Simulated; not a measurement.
# The band structure of Ga₂S₂ monolayer

Ga₂S₂ monolayer, with a = 3.591 Å in the plane. The plot shows bands computed with PBE (a plane-wave cutoff of 420 eV and 18 × 18 × 1 k-points). Zero is the top of the valence band.

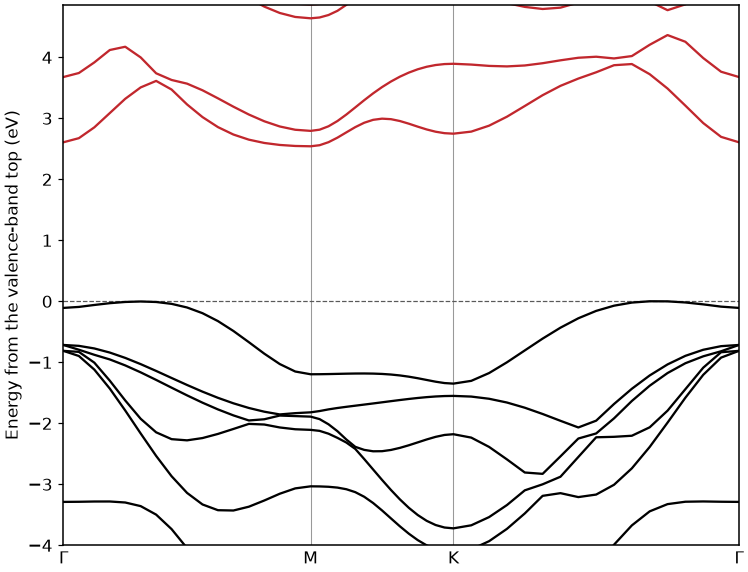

## Read from the plot

1. Where on the path does the valence band peak?
2. Where does the lowest empty state lie?
3. Is the gap on this path direct, and how large is it?

## Answers

1. Between Γ and K (about 31 % of the way from Γ). Another maximum, between Γ and M (about 31 % of the way from Γ), lies only 3 meV lower.
2. At M.
3. Indirect, 2.54 eV; the smallest vertical gap is 2.72 eV.

PBE as a rule gives too small a gap, so the measured one is probably larger.

Measured cost: 24 s on 2 threads of Arm Neoverse V1, shared host (SCF, bands and DOS, PBE-D3(BJ), GaS, 4 atoms, k-mesh 18×18×1, cutoff 420 eV).
